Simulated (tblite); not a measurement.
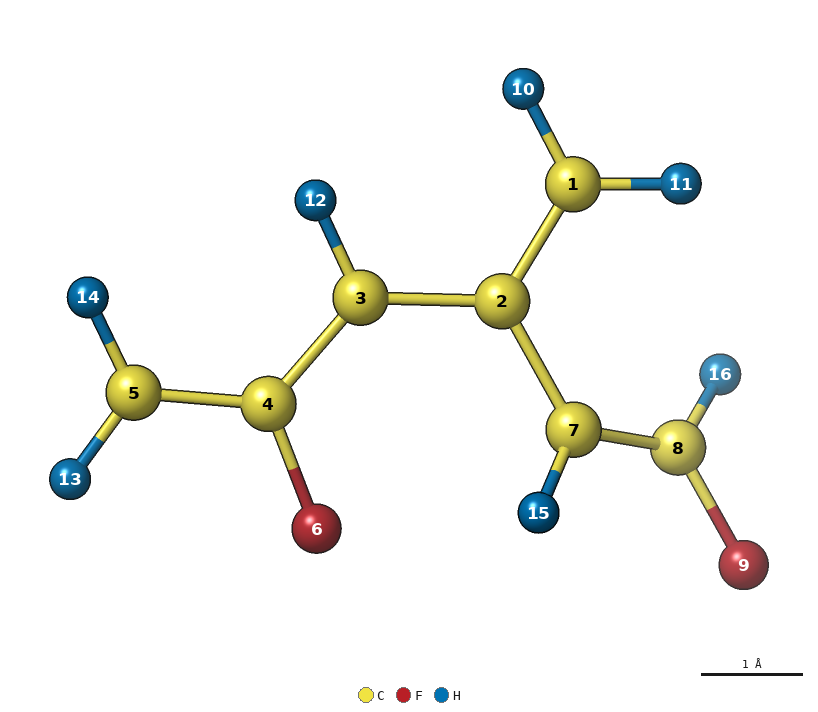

Orthographic view. Depth is shown by fading: the farther an atom, the more it takes the colour of the background. The species is neutral and a spin doublet. The geometry was computed by an optimisation with GFN2-xTB. A GFN2-xTB frequency run at this geometry shows a minimum.

Write the connection table.

C1: C2, H10, H11
C2: C1, C3, C7
C3: C2, C4, H12
C4: C3, C5, F6
C5: C4, H13, H14
F6: C4
C7: C2, C8, H15
C8: C7, F9, H16
F9: C8
(terminal hydrogens appear only as neighbours)

Run time: the GFN2-xTB harmonic vibrations run behind this (16 atoms in its input) took 0.43 s of wall time on one thread of Arm Neoverse V2, with a peak memory of 0.18 GiB. The host was shared with other jobs.
